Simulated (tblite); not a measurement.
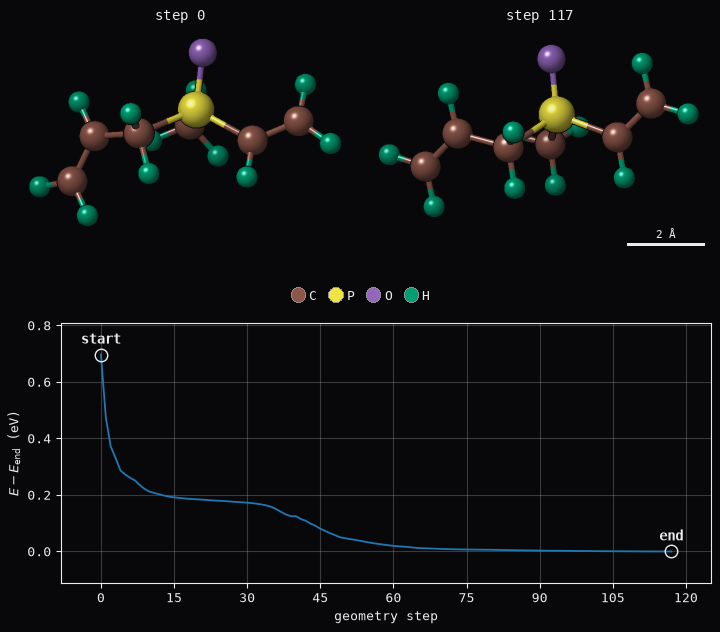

First and last geometry of a relaxation of C6H11OP, with the history of the run. The picture is a ball-and-stick view, seen from a free direction.

The calculation used GFN2-xTB geometry optimisation, gas phase in tblite 0.8.0. 

What do the curves and the structures tell?

It converged. The atom that moves furthest after the best rigid fit is an H atom (1.19 Å). Largest moves by element: H 1.19 Å, C 0.64 Å, O 0.53 Å, P 0.32 Å. Near-neighbour distances that change, for instance: C–P 1.803 → 1.853 Å, C–H 1.129 → 1.085 Å, O–P 1.507 → 1.467 Å, C–P 1.780 → 1.817 Å. Among the angles between lasting bonds that change: C–P–C 113.6° → 104.3°, P–C–H 103.6° → 111.0°, C–C–P 114.3° → 107.1°. Among other motions, groups turn about C–P by about 50°, C–P by about 40°, C–P by about 30°. The energy falls by 0.697 eV in 117 geometry steps.
